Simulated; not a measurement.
A series of calculations on SnSiH8O

### Relaxation

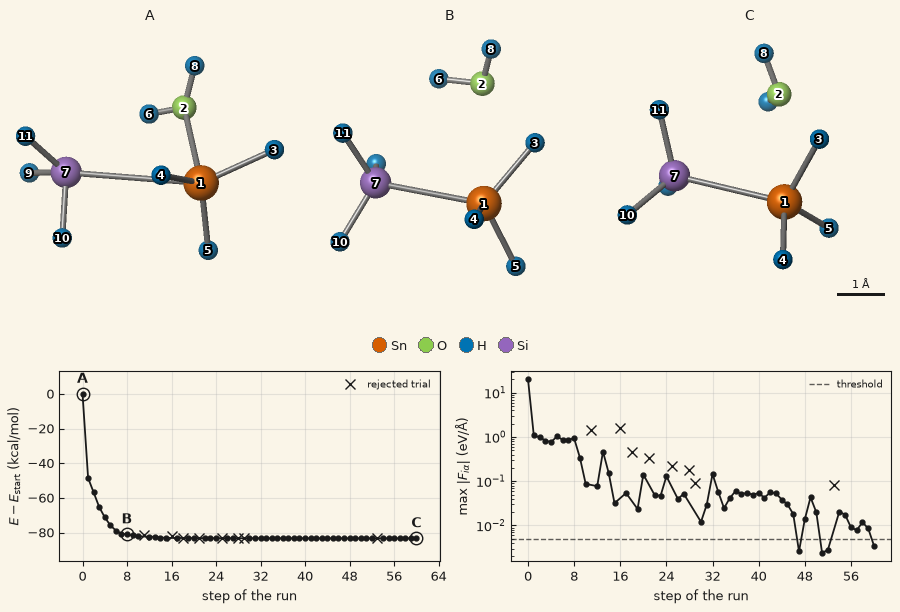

Frames of a relaxation of SnSiH8O (started from a transition state, displaced along its imaginary mode), marked on the history of the run. The picture is a ball-and-stick view, seen at a tilt.

These are results of RKS PBE0-D4/def2-TZVP, not measurements.

Input
```yaml
crystal:
  periodic: [false, false, false]
  atoms:
    - {symbol: Sn, position_ang: [-0.872540, -1.131671, -0.549332]}
    - {symbol: O, position_ang: [1.376953, -1.013652, -0.148251]}
    - {symbol: H, position_ang: [-0.691974, -2.877519, -0.635128]}
    - {symbol: H, position_ang: [-1.856597, -0.806121, 0.767020]}
    - {symbol: H, position_ang: [-1.129458, -0.496644, -2.079852]}
    - {symbol: H, position_ang: [1.276213, -0.304153, 0.135624]}
    - {symbol: Si, position_ang: [0.151363, 1.621314, 0.389367]}
    - {symbol: H, position_ang: [1.718525, -1.630093, 0.517067]}
    - {symbol: H, position_ang: [1.194234, 2.674104, 0.016033]}
    - {symbol: H, position_ang: [-1.101826, 2.108927, -0.266579]}
    - {symbol: H, position_ang: [-0.064894, 1.855607, 1.853930]}
basis:
  gaussian: {orbitals: def2-TZVP}
hamiltonian: {xc: pbe0, dispersion: d4}
relax: {f_tol: 0.005, max_steps: 200}
```

Launched with:
```bash
dft run in.yaml --threads 4 --pin off --events-out ev --progress --plain --max-ram 9574MiB
```

What happens along the run?

Over 52 accepted moves (60 points after the start) the energy falls by 83.3 kcal/mol. The largest force component goes from 20 to 0.0035 eV/Å. The line search rejected the trial steps at points 11, 16, 18, 21, 25, 28, 29, 53 of the run, counted from 0. The forces were under the threshold at step 47 (counted from 0), but the run went on from there. The largest move after the best rigid fit is that of H4, 1.88 Å. Largest moves by element: H 1.88 Å, Sn 0.60 Å, Si 0.52 Å, O 0.48 Å. Among the contacts that change: Sn1–H6 2.402 → 3.810 Å, Sn1–O2 2.288 → 3.202 Å, Sn1–Si7 3.084 → 2.559 Å, O2–H6 0.771 → 0.960 Å. Bonds break, among them: Sn1–O2 (2.29 → 3.20 Å). Bond angles that change, for instance: H3–Sn1–Si7 150.2° → 111.2°, H4–Sn1–Si7 77.4° → 110.5°, Sn1–Si7–H9 140.1° → 110.7°. The run took 3.8 min on 4 threads of Arm Neoverse N1, on a shared host. From step 0 to 8: H6 moves most (1.27 Å), energy −81.1 kcal/mol. From step 8 to 60: H5 moves most (1.06 Å), energy −2.27 kcal/mol.

| step | E − E(0), kcal/mol | largest force component, eV/Å | note |
| --- | --- | --- | --- |
| 0 | 0.00 | 20.0239 |  |
| 1 | -48.55 | 1.0812 |  |
| 2 | -56.86 | 0.9882 |  |
| 3 | -65.33 | 0.8325 |  |
| 4 | -71.22 | 0.7640 |  |
| 5 | -75.84 | 1.0297 |  |
| 6 | -78.86 | 0.8670 |  |
| 7 | -80.59 | 0.8769 |  |
| 8 | -81.08 | 0.9263 |  |
| 9 | -81.70 | 0.3406 |  |
| 10 | -82.16 | 0.0873 |  |
| 13 | -82.48 | 0.4679 |  |
| 15 | -83.07 | 0.0319 |  |
| 18 | -83.09 | 0.4618 | rejected |
| 21 | -83.18 | 0.3364 | rejected |
| 23 | -83.24 | 0.0473 |  |
| 26 | -83.27 | 0.0396 |  |
| 28 | -83.28 | 0.1798 | rejected |
| 31 | -83.30 | 0.0296 |  |
| 34 | -83.31 | 0.0246 |  |
| 36 | -83.32 | 0.0600 |  |
| 39 | -83.33 | 0.0498 |  |
| 42 | -83.34 | 0.0561 |  |
| 44 | -83.34 | 0.0386 |  |
| 47 | -83.35 | 0.0026 |  |
| 49 | -83.35 | 0.0433 |  |
| 52 | -83.35 | 0.0028 |  |
| 55 | -83.35 | 0.0174 |  |
| 57 | -83.35 | 0.0078 |  |
| 60 | -83.35 | 0.0035 |  |

### Relaxation

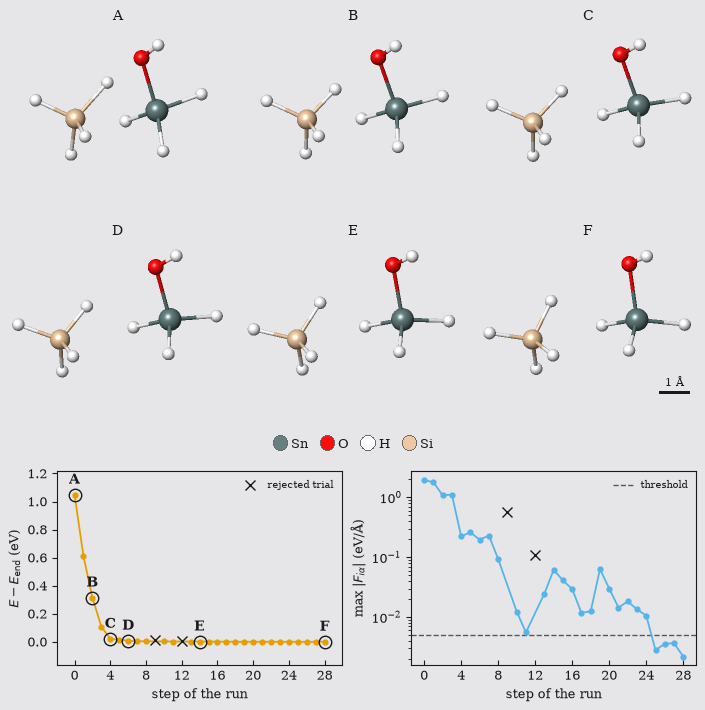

Frames of a relaxation of SnSiH8O (started from a transition state, displaced along its imaginary mode), marked on the history of the run. A ball-and-stick model, seen at a tilt.

All numbers below come from RKS PBE0-D4/def2-TZVP. (force threshold 0.005 eV/Å; at most 200 steps)

**What happens along the run?**

The energy falls by 1.049 eV in 26 accepted moves (28 points after the start). The largest force component goes from 2 to 0.0022 eV/Å. The line search rejected the trial steps at points 9, 12 of the run, counted from 0. The largest moves after the best rigid fit, 0.91 Å, are those of H atoms. By element the largest moves are H 0.91 Å, O 0.74 Å, Si 0.50 Å, Sn 0.41 Å. Some distances before and after: H–Sn 2.337 → 3.400 Å, Si–Sn 3.279 → 4.140 Å, H–Si 1.677 → 1.485 Å, H–Sn 1.679 → 1.709 Å. Bond angles that change, for instance: O–Sn–H 93.9° → 108.3°, O–Sn–H 119.4° → 108.5°, H–Si–H 118.4° → 109.4°. From step 0 to 2: an H atom moves most (0.35 Å), energy −0.734 eV. From step 2 to 4: an H atom moves most (0.39 Å), energy −0.294 eV. From step 4 to 6: an H atom moves most (0.29 Å), energy −0.013 eV. From step 6 to 14: an H atom moves most (0.21 Å), energy −0.006 eV. From step 14 to 28: an H atom moves most (0.25 Å), energy −0.001 eV.

### Reaction

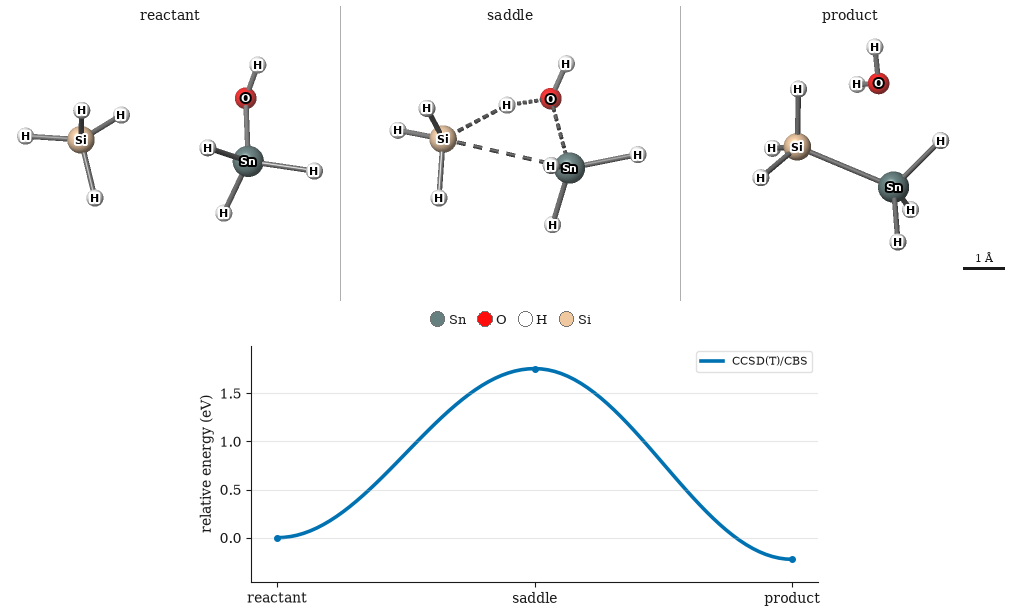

A reaction step of SnSiH8O, with its energy diagram. A ball-and-stick model, seen at a tilt. Dashed sticks mark bonds that form or break.

Stationary points at PBE0-D4/def2-TZVP, single-point energies with CCSD(T)/CBS (def2-TZVPP where no basis is named). The energies are electronic, without zero-point or thermal terms, and both ends are the minima reached downhill from the saddle, with any fragments still in contact. CCSD(T)/CBS stands for a frozen-core estimate: MP2 correlation extrapolated from def2-TZVPP and def2-QZVPP, CCSD(T) minus MP2 from the smaller set. Elements past krypton carry the basis set's effective core potentials.

What happens, and what does it cost?

Counted by bonded pieces, the reactant holds SiH₄ + SnH₄O and the product holds H₂O + SiSnH₆. From the reactant over the saddle to the product, bonds form: Si–Sn (4.14 → 3.18 → 2.56 Å), H–O (3.11 → 1.14 → 0.96 Å). Bonds break: O–Sn (1.97 → 2.14 → 3.20 Å), H–Si (1.49 → 1.96 → 3.48 Å). The saddle has one imaginary mode, 891i cm⁻¹. With CCSD(T)/CBS the barrier is 1.76 eV from the reactant and 1.98 eV from the product, and the product lies 0.22 eV below the reactant.
